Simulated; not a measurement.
# Scatterers in a linear W chain, part 2 of 5

Wanted: T(E), conductance and thermopower of the chain with each of a few defects.

DFT PBE, plane waves, PAW; relaxation of a chain's period (the session's first sound run).

So far. Step 2 (Relaxation of atoms and period): The cell's length comes to 2.293 Å with no moment. That is -24 % against the start, more than a small adjustment.

**3. The wire at its relaxed period**

This step: DFT PBE, plane waves, PAW; channels and complex bands of a perfect chain.

At the relaxed period the Bloch states of the perfect chain are found at each energy: those that move forward count the open channels, and those that decay describe how a disturbance dies away inside the wire itself. An energy step of 0.035 eV is under the 0.039 eV that the program asks for its thermal average at 300 K.

Contents of input.yaml:

```yaml
crystal:
  lattice:
    - [7.5, 0.0, 0.0]
    - [0.0, 7.5, 0.0]
    - [0.0, 0.0, 2.293046957]
  atoms:
    - { symbol: W, position: [0.5, 0.5, 0.0] }
kpoints:
  mp_grid: { grid: [1, 1, 35] }
scf:
  occupations: { method: fermi_dirac, width: 0.05 }
hamiltonian:
  xc: pbe
output:
  transmission:
    e_range: [-2, 2]
    de: 0.035
    kmesh: [1, 1]
    reduced_basis: true
    leads: [[0, 0]]
```

Command:

```console
$ dft run input.yaml --threads 4 --pin off --max-ram 8192MiB --backend cpu --events-out ev --progress --plain --runs-dir out
```

Numbers of over 12 decimals in the logs are rounded to 6 here.

What it wrote:

```text
[...]
Crystal: 1 atoms, lattice volume = 128.984 Å³
Basis set: ecut = 420 eV, 2511 PW (Γ)
Bands: 11, of which v1, the nominal top of the filled ones, is band 7 counted from 1 (6 counted from 0)
Symmetry: 16 space group operations
[...]
k-points: 18 of 35
[...]
SCF iter   1: F=—  HF=-10379.105027 eV  |F-HF|=—  |Δ(HF+E_count)|=         —  Δρ=5.66e-3  dr2=2.96e-2  ethr=1.77e-3  ⟨swp⟩=6.1  Hψ=1264  notcnv=0
[...]
SCF iter   7: F=-10379.136836 eV  HF=-10379.136836 eV  |F-HF|=8.91e-11  |Δ(HF+E_count)|=   5.56e-8  Δρ=2.14e-6  dr2=9.50e-9  ethr=7.14e-10  ⟨swp⟩=5.2  Hψ=816  notcnv=0
SCF 1 converged in 7 iterations: F = -10379.136836 eV  dr2 = 9.50e-9
[...]
transmission: 3 of 18 steps passed
transmission: 6 of 18 steps passed
[...]
transmission: 18 of 18 steps passed
SCF converged after 7 iterations
Free energy (F): -10379.136836 eV
[...]
Internal energy: -10379.120605 eV  (E = F + TS)
E sigma→0 (E₀):  -10379.128720 eV
Entropy (-TS):   -0.016231 eV (-16.231 meV/atom)
Fermi energy:    -1.252873 eV
[...]
--- Band table (eV; the first three rows and the last of 18) ---
  k-point 0: bands = [... 3 lower, -37.3935, -6.4774, -3.4388, -1.9823, -1.9546, 0.7879, 0.7879, 2.9434]
  k-point 1: bands = [... 3 lower, -37.4294, -6.3903, -3.4154, -1.9670, -1.9395, 0.7652, 0.7652, 2.9661]
  k-point 2: bands = [... 3 lower, -37.5352, -6.1319, -3.3450, -1.9214, -1.8942, 0.6895, 0.6895, 3.0342]
  k-point 17: bands = [... 3 lower, -38.9790, -4.5147, -4.5147, 0.4590, 0.4622, 0.9329, 4.2434, 7.9764]
--- Transmission ---
  basis      : 497 plane waves across, 3 finite elements along
  points     : 1, standing for a mesh of 1 x 1
  filling    : by the input's occupations and mesh, since the crystals that have channels conduct as metals do. If one of these is a semiconductor, that mesh has misplaced its level
  energies   : 115 from -2.000000 to 1.990000 eV about the Fermi level, 0.035000 eV apart; the leads are filled to 0.000000 eV, and channels, transmission and decay are at -0.005000 eV
  crystal 0  : W1, at the sites [0, 0], period 2.2930 Å: whole cells are its period
    offset         : up to 0.0000 Å between an atom of the period and one for which it stands
    filled         : 26.1 meV over the level at which it is neutral
    channels       : 6.000000e0 a spin
    conductance    : 8.2646e14 S/m² at 300 K; may be off by some 0.0 % by where its bands' edges are placed, 0.0 % from the distance to neutral
```

Elapsed: 6 s, on 4 threads of Intel Xeon Platinum 8488C (Sapphire Rapids), shared host; peak memory 0.52 GiB.

Reading the cycles: dr2 is the Hartree energy of the density residual (eV), the measure of convergence; HF is the Harris–Foulkes estimate of the energy, which meets the free energy F at convergence.

Numbers from this step:

```yaml
energy_at_zero_smearing: -10379.1287 eV
channels_at_the_energy_nearest_the_fermi_level_one_spin: 6
conductance_of_the_lead_as_this_run_defines_it: 6.000 G₀
band_gap: 0 eV
```

The open channels of the lead, one spin by energy, zero at the Fermi level:

| energy (eV) | open channels of the lead, one spin |
| --- | --- |
| -2.000 | 4 |
| -1.510 | 4 |
| -0.985 | 4 |
| -0.495 | 6 |
| -0.005 | 6 |
| 0.485 | 6 |
| 1.010 | 6 |
| 1.500 | 6 |

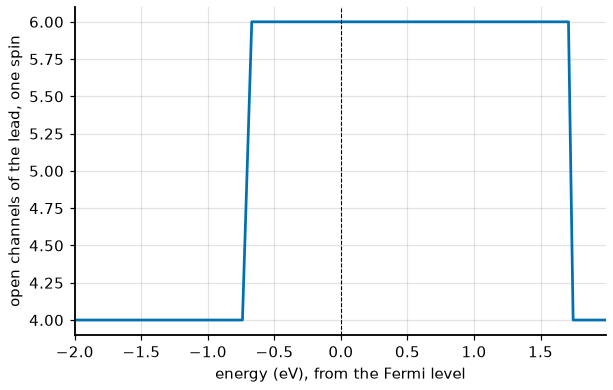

Open channels of the lead, one spin against energy.

The slowest values at each energy, most degenerate partners merged, listed up to 1.5 1/Å. Im kz of the slowest decaying states against energy, zero at the Fermi level:

```csv
energy (eV),decay 1 (Å⁻¹),decay 2 (Å⁻¹),decay 3 (Å⁻¹),decay 4 (Å⁻¹)
-2.000,0.686,0.696,1.20,1.29
-1.510,0.545,0.557,1.14,1.23
-0.985,0.317,0.335,1.08,1.18
-0.495,1.01,1.12,1.29,1.45
-0.005,0.944,1.06,1.24,1.40
0.485,0.867,0.997,1.19,1.36
1.010,0.774,0.924,1.12,1.30
1.500,0.670,0.851,1.06,1.25
```

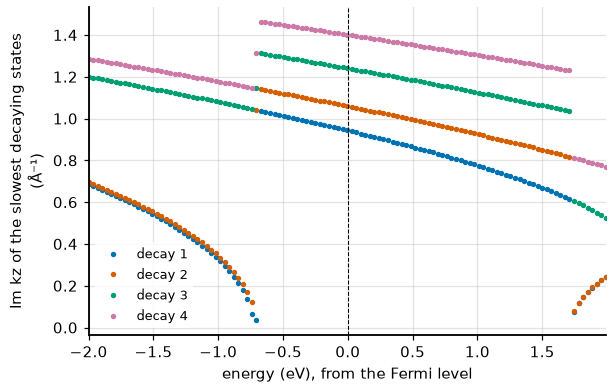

Im kz of the slowest decaying states, plotted against energy.

By hand: the program gives 8.2646 × 10^14 S/m² over the cell's cross-section of 56.25 Å² = 5.625 × 10^-19 m², so one cell conducts 4.649 × 10^-4 S. Divided by G0 = 2e²/h = 7.748 × 10^-5 S this is 6.00 G0, a resistance of 2.15 kΩ.

At the computed energy nearest the Fermi level there are 6 channels a spin, and the thermal average gives 6.00 G₀.

**4. Relaxation of the scattering region**

This step: DFT PBE, plane waves, PAW; relaxation of a junction in a chain, ends held.

System of this step: linear W chain, NO placed at the side, top site. The cell holds 14 atoms: 12 W, 1 N and 1 O. Its edges and angles: a = 7.500 Å, b = 7.500 Å, c = 27.517 Å, α = 90.0°, β = 90.0°, γ = 90.0°. Regions: held atoms, 7 atoms (7 W); free atoms, 7 atoms (5 W, 1 N and 1 O). Vacuum lies along a and b. The structure's axis is c.

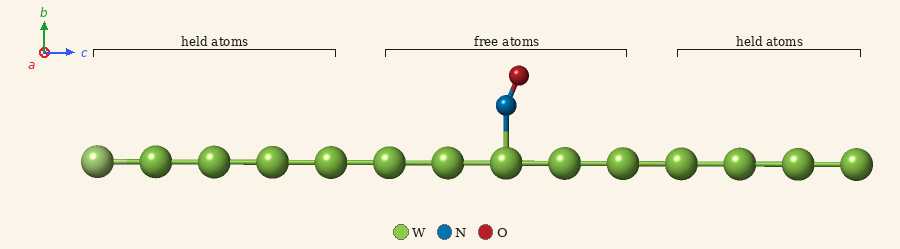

The cell of this step (tungsten green, nitrogen blue, oxygen red). Some periodic images of atoms are drawn too.

7 atoms at the defect are free to relax, while 7 stay where the perfect chain has them, so that the ends still repeat as a lead.

Contents of input.yaml:

```yaml
crystal:
  lattice:
    - [7.5, 0.0, 0.0]
    - [0.0, 7.5, 0.0]
    - [0.0, 0.0, 27.5165634843]
  atoms:
    - { symbol: W, position: [0.5, 0.5, 0.0] }
    - { symbol: W, position: [0.5, 0.5, 0.083333333] }
    - { symbol: W, position: [0.5, 0.5, 0.166666667] }
    - { symbol: W, position: [0.5, 0.5, 0.25] }
    - { symbol: W, position: [0.5, 0.5, 0.333333333] }
    - { symbol: W, position: [0.5, 0.5, 0.416666667] }
    - { symbol: W, position: [0.5, 0.5, 0.5] }
    - { symbol: W, position: [0.5, 0.5, 0.583333333] }
    - { symbol: W, position: [0.5, 0.5, 0.666666667] }
    - { symbol: W, position: [0.5, 0.5, 0.75] }
    - { symbol: W, position: [0.5, 0.5, 0.833333333] }
    - { symbol: W, position: [0.5, 0.5, 0.916666667] }
    - { symbol: "N", position: [0.5, 0.801346667, 0.5], spin: 0.3 }
    - { symbol: O, position: [0.5, 0.957346667, 0.518170874], spin: 0.3 }
magnetization:
  spin_polarized: true
kpoints:
  mp_grid: { grid: [1, 1, 3] }
scf:
  occupations: { method: fermi_dirac, width: 0.05 }
hamiltonian:
  xc: pbe
relax:
  constraints: [{ sites: [0, 1, 2, 3, 9, 10, 11] }]
  f_tol: 0.03
  max_steps: 40
```

What it wrote:

```text
Engine: dft, x86_64-unknown-linux-gnu
Pseudopotentials: kind: paw
Pseudopotential: W, paw, valence charge 14, recommended cutoff 420 eV (normal), W.paw
Pseudopotential: N, paw, valence charge 5, recommended cutoff 420 eV (normal), N.paw
Pseudopotential: O, paw, valence charge 6, recommended cutoff 420 eV (normal), O.paw
Functional definition: PBE
  parameter kappa = 0.804
  parameter beta = 0.066725
  exchange = pbe_x(kappa = kappa, mu = beta*pi^2/3)
  correlation = pbe_c(beta = beta)
Crystal: 14 atoms, lattice volume = 1547.807 Å³
Basis set: ecut = 420 eV, 30307 PW (Γ), exchange–correlation on 108×108×384 points (8 copies of the dense FFT grid, shifted against one another)
Bands: 108, of which v1, the nominal top of the filled ones, is band 90 counted from 1 (89 counted from 0)
Symmetry: 2 space group operations
Space group: Pm (ITA 6), of the structure as read, at distance tolerance 1.2e-4 Å
Magnetic group: BNS 6.18 (UNI 25), of the structure as read, at distance tolerance 1.2e-4 Å
k-points: 2 of 3 (time reversal used)
Non-local potential: W, projectors of the file, l = 0: 3, l = 1: 2, l = 2: 2, l = 3: 1
Non-local potential: N, projectors of the file, l = 0: 2, l = 1: 2, l = 2: 1
Non-local potential: O, projectors of the file, l = 0: 2, l = 1: 2, l = 2: 1
PAW form: soft (Blöchl's): semilocal exchange-correlation on the pseudo side does not see the compensation charge
PAW one-centre angular grid: W, 590 points (default); XC on 64 Gauss nodes
PAW one-centre angular grid: N, 110 points (default); XC on 64 Gauss nodes
PAW one-centre angular grid: O, 110 points (default); XC on 64 Gauss nodes
Initial density: superposition of atomic densities (neutral atoms: chi_scale 0, normalization atom)
Starting moments: Σ|m| = 0.6 μB on 2 of 14 sites
Initial wavefunctions: pseudopotential atomic-orbital guess
Functional: x = pbe(κ = 0.804, μ = 0.219515), c = pbe(β = 0.066725)
SCF iter   1: F=—  HF=-125504.783486 eV  |F-HF|=—  |Δ(HF+E_count)|=         —  Δρ=1.65e-2 (↑1.65e-2 ↓1.59e-2)  dr2=2.83e1  dr2_m=6.81e-2  M=0.187 μB ∫|m|=0.306 μB  β_m=0.30  ethr=3.10e-3  ⟨swp⟩=6.0  Hψ=1607  notcnv=0
Mixer restart at iter 1: flushing history
preconditioner: auto → LDOS  [metal: Δε(μ)=0.007 eV  Ē_g=3.379 eV  σ=0.050 eV  W_gap=0.04  n_scr=180 (ndim 8)  ℏωp=8.5 eV  f_vac=0.595  D(μ)=32.83/eV (n_scr^D=204)]
spin=Collinear: LDOS preconditioning applied to the charge; magnetization (m = ρ↑ − ρ↓) channel mixes plain (no charge-response kernel on spin).
SCF iter   2: F=—  HF=-125501.075707 eV  |F-HF|=—  |Δ(HF+E_count)|=    3.71e0  Δρ=9.98e-3 (↑9.98e-3 ↓9.47e-3)  dr2=1.17e1  dr2_m=3.11e-2  M=0.207 μB ∫|m|=0.354 μB  β_m=0.50  ethr=3.10e-3  ⟨swp⟩=2.8  Hψ=745  notcnv=0
[...]
Step failed. What follows is not a result of the run: it is the report of the last solve that finished, which converged after 37 SCF iterations.
Magnetization: 1.1776 μB (90.0888 up, 88.9112 down)
Absolute magnetization: 13.7265 μB (∫|ρ↑−ρ↓|, with the PAW one-centre terms)
Spin contamination: 4.2774 ħ² per cell (⟨S²⟩ above its minimum at these occupations)
Per-site moments (μB) at R_I (Å): [(0.335314, 0.945882), (0.324701, 0.945882), (-0.916396, 0.945882), (1.460192, 0.945882), (0.116919, 0.879886), (-0.147915, 0.879886), (0.135264, 0.799098), (-0.248930, 0.942153), (0.169409, 0.877503), (-0.969315, 0.945882), (0.944221, 0.945882), (-0.840279, 0.945882), (-0.038790, 0.526787), (-0.037206, 0.526787)]
Free energy (F): -125508.776435 eV
Harris-Foulkes:  -125508.776435 eV  (|F-HF|=5.30e-8)
Internal energy: -125508.731657 eV  (E = F + TS)
E sigma→0 (E₀):  -125508.754046 eV
Entropy (-TS):   -0.044779 eV (-3.198 meV/atom)
Fermi energy:    -0.734600 eV
--- Per-component energies (eV) ---
  E_band       = -4873.098465
  E_kinetic    = 5661.284014
  E_local      = -46073.407320  (includes V_loc(G=0)·N_el)
  E_nonlocal   = 169.856797
  E_hartree    = 19948.290294
  E_xc         = -3278.881997
  E_vxc        = -2958.080999  (∫ρ·V_xc dr)
  E_paw        = -103049.985153  (= ΣΔE_a)
  E_vpaw       = -1569.343297  (= ΣTr[D̂ρ^β])
  E_aug_tail   = 0.001748  (compensation charges beyond the density's cutoff)
  E_ewald      = 1114.109961
  E_smearing   = -0.044779  (= −TS)
  E_closure    = 0.000000  (closes the sum)
  Σ components = -125508.776435   (vs F -125508.776435, Δ=0.00e0)
--- Forces (eV/Å), atoms counted from 1 ---
  atom   1  W      0.00000000     0.03396428     1.03286549
  atom   2  W      0.00000000    -0.03197556    -1.99514978
  atom   3  W      0.00000000     0.02635733     3.02505058
  atom   4  W      0.00000000    -0.01010702    -1.64436373
  atom   5  W      0.00000000    -0.15744813     0.50606625
  atom   6  W      0.00000000     0.01163746     0.14187008
  atom   7  W      0.00000000     0.23484041    -0.10677486
  atom   8  W      0.00000000    -0.02737404    -0.18518298
  atom   9  W      0.00000000     0.06080737     0.37747811
  atom  10  W      0.00000000    -0.27167125    -0.46580006
  atom  11  W      0.00000000     0.17407984    -1.43963560
  atom  12  W      0.00000000     0.01079686     0.75717814
  atom  13  N      0.00000000    -0.10002944    -0.32594426
  atom  14  O      0.00000000     0.04612724     0.32231656
  max |Σ_I F_I| component: 2.61e-5 eV/Å
--- Band table (eV) ---
  k-point 0 ↑: bands = [... 86 lower, -1.1688, -1.1050, -1.0370, -1.0087, -0.6022, -0.5586, -0.3798, -0.3580, ... 14 higher]
  k-point 1 ↑: bands = [... 86 lower, -1.1690, -1.1048, -1.0370, -1.0038, -0.6027, -0.5583, -0.3798, -0.3580, ... 14 higher]
  k-point 0 ↓: bands = [... 86 lower, -1.0195, -0.9663, -0.8470, -0.5277, -0.3247, -0.2995, -0.2938, -0.1810, ... 14 higher]
  k-point 1 ↓: bands = [... 86 lower, -1.0178, -0.9660, -0.8534, -0.5110, -0.3242, -0.2995, -0.2941, -0.1814, ... 14 higher]
End of that report.
Error: geometry relaxation did not converge after 40 steps: max|allowed force component| = 5.06e-1 eV/Å (threshold 3.0e-2). Raise `relax.max_steps` over both its present limit and 40, loosen `relax.f_tol`, or start from a geometry closer to equilibrium. Where this run's directory can be resumed (`checkpoint.write`), a resume goes on for up to `relax.max_steps` more
```

The job ended after 24 min (4 threads; peak memory 3.8 GiB).

No converged result was reached; the numbers in the log don't describe the system.

The program's message: “Error: geometry relaxation did not converge after 40 steps: max|allowed force component| = 5.06e-1 eV/Å (threshold 3.0e-2). Raise `relax.max_steps` over both its present limit and 40, loosen `relax.f_ …”

(Part 2 of 5 ends here.)

[Logs are printed without paths, hosts, clocks, repeated set-up lines and the standing remarks that a program may print on its own settings, such as how far it seeks lower states.]

[Hosts, paths, dates, database ids (printed as entryN), source tags and the programs' standing remarks are cut or masked in the printed files.]
